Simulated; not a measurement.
# S interstitial in MgS: how the atoms around it move

An S interstitial in MgS, a crystal with space group F4̄3m: charge state −1, in a supercell of 55 atoms whose total spin moment was set to 1 μB. The atoms were relaxed with r²SCAN.

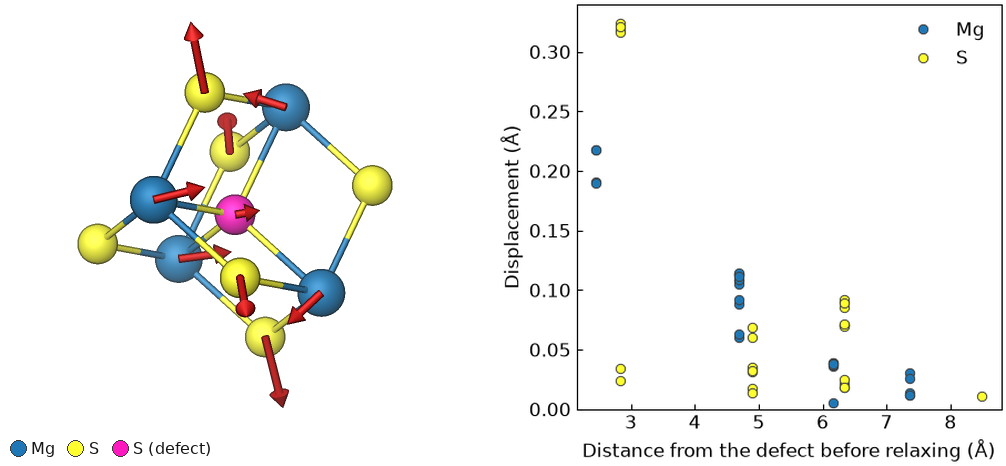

Left: the surroundings of the defect before relaxing, with arrows 5 times as long as the displacements. Right: how far each other atom moves.

The nearest neighbours of the S atom are four Mg. Their distance from it shrinks from 2.45 to 2.41 Å on average. Most of their motion is sideways: the closest two of them approach each other from 4.00 to 3.82 Å. S itself leaves the site's centre by 0.10 Å. The largest displacement of another atom is 0.32 Å; beyond 6.0 Å, half the shortest distance between a defect and its periodic image, no atom moves by more than 0.10 Å.

Cost of the run (relaxation of atoms, r2SCAN, spin-polarised, Mg27S28, 55 atoms, charge -1, k-mesh 1×1×1, cutoff 500 eV): 11 min of wall time on 4 threads of Arm Neoverse V1, shared host.
